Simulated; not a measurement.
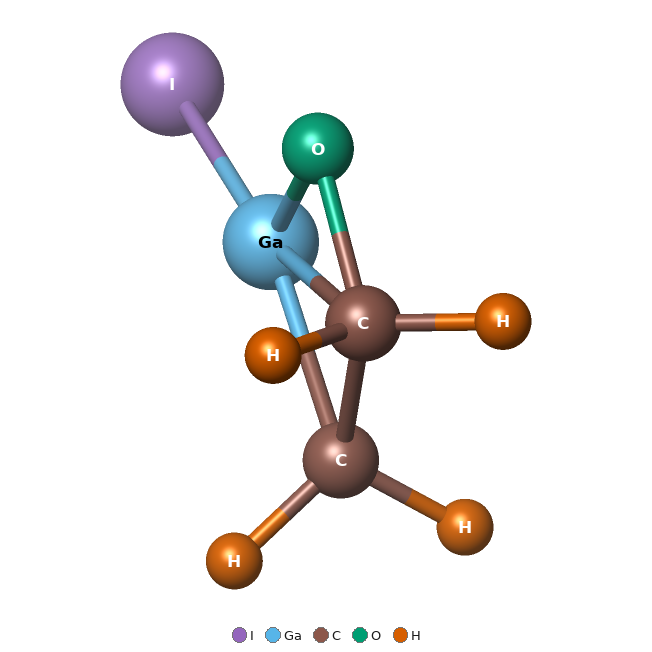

The structure as it stands in the input.

Input file:

```yaml
crystal:
  periodic: [false, false, false]
  atoms:
    - {symbol: I, position_ang: [-1.824163, -0.528675, -3.351744]}
    - {symbol: Ga, position_ang: [-0.674205, -0.209537, -1.202999]}
    - {symbol: C, position_ang: [0.664933, 0.648754, -0.028038]}
    - {symbol: C, position_ang: [0.077155, -0.301979, 1.031964]}
    - {symbol: O, position_ang: [-0.953360, -1.057357, 0.382063]}
    - {symbol: H, position_ang: [0.514602, 1.711122, 0.162142]}
    - {symbol: H, position_ang: [1.706992, 0.468406, -0.290760]}
    - {symbol: H, position_ang: [-0.351447, 0.253603, 1.873422]}
    - {symbol: H, position_ang: [0.839495, -0.984327, 1.423940]}
basis:
  gaussian: {orbitals: def2-SVP}
hamiltonian: {xc: {name: PBE}}
correlation: {method: rpa}
md: {timestep: 2 fs, n_steps: 50, ensemble: nvt_langevin, temperature: 300, initial_velocities: maxwell_boltzmann, friction: 0.01, seed: 713}
```

Command:

```sh
dft run in.yaml --threads 4 --pin off --events-out ev --progress --plain --max-ram 10444MiB
```

What the program printed:

```
Error: forces are implemented only for Hartree–Fock and Kohn–Sham states of molecules, for MP2, coupled cluster and FCI on these and for active spaces without a correction or with SC-NEVPT2: ask for no forces
```

The input was rejected before any iteration.

The run behind this (9 atoms in its input) lasted 0.05 s of wall time on 4 threads of Arm Neoverse V2. The host was shared, so the time is rough. The program was a development build.
